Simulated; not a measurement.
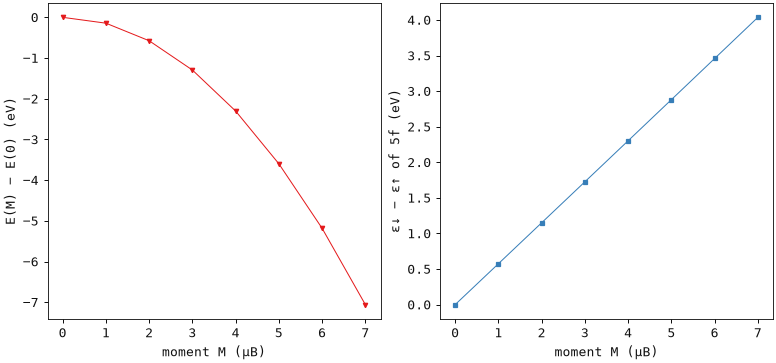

For Cm in [Rn] 5f7 6d1 7s2, the spin moment of the 5f shell is fixed at a series of values. Computed with the in-house radial solver: scalar-relativistic Kohn-Sham, PBE, spin-polarised, spherical densities, point nucleus. The plot shows the energy and the exchange splitting.

> Describe both curves.

The energy falls with the moment, to −7.06 eV at M = 7 μB, the largest moment run, in line with Hund's first rule (at fractional spins the functional's fractional-spin error adds to the fall). A fit E = −I M²/4 gives an exchange integral I of about 0.58 eV, and the exchange splitting grows nearly in proportion to M, to 4.04 eV (0.58 eV per μB).

Timing: 8 timed runs behind this took 0.42 to 0.45 s of wall time each (median 0.43 s), on one thread (processor not recorded).
